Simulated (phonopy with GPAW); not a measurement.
# MoS₃: zone-centre modes as displacements

MoS₃, cubic, space group Pm3̄m (No. 221). The arrows show how the atoms move in two of the vibrations at the zone centre; half a period later all arrows turn round. Modes computed with LDA in GPAW and phonopy by finite displacements in a 1 × 1 × 1 supercell (10 × 10 × 10 k-points for the unit cell).

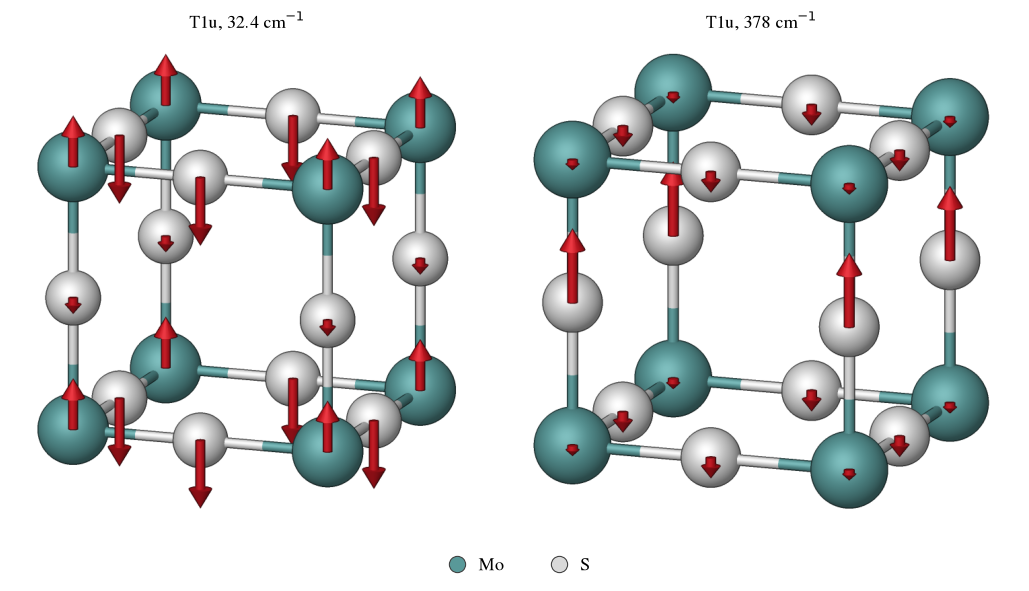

The T1u mode at 32.4 cm⁻¹ is threefold, so the motion can also point elsewhere; in it S has 55 % of the kinetic energy. The T1u mode at 378 cm⁻¹ is threefold, so the motion can also point elsewhere; in it S has 95 % of the kinetic energy.

The structure was drawn up for calculations; no measured crystal of this kind stands behind it.

The run (GPAW, forces on displaced supercells, LDA, MoS3, 4 atoms, k-mesh 10×10×10, supercell 1×1×1) took 3.4 min on 4 MPI ranks of Arm Neoverse V1, shared host.
